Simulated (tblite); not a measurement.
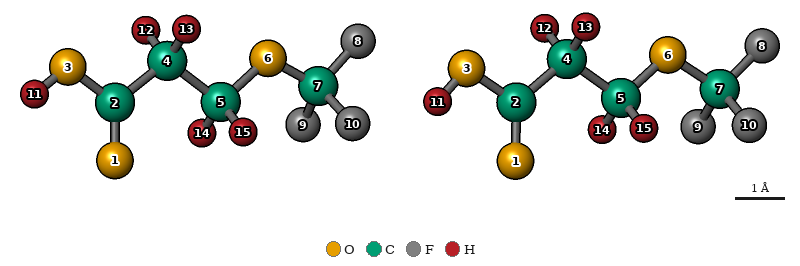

Two geometries of C₄H₅F₃O₃, drawn at one scale. One is the start of a relaxation, the other its converged end. Style: ball-and-stick. Shown at a tilt.

All numbers below come from GFN2-xTB geometry optimisation, gas phase (tblite). 

### Which one is relaxed?

The left one is the relaxed one. H11 moves most after the best rigid fit: 0.17 Å. Largest moves by element: H 0.17 Å, F 0.13 Å, C 0.08 Å, O 0.07 Å. Near-neighbour distances that change, for instance: O6–C7 1.409 → 1.316 Å, C2–O3 1.363 → 1.334 Å, C7–F8 1.348 → 1.326 Å, C5–O6 1.422 → 1.441 Å. Bond angles that change, for instance: C2–O3–H11 103.9° → 110.8°, F9–C7–F10 109.7° → 105.0°, C5–O6–C7 111.2° → 115.3°. Over 36 geometry steps the energy falls by 5.94 kcal/mol. Cost: 0.22 s on 1 thread of Arm Neoverse V1, with other jobs on the host.
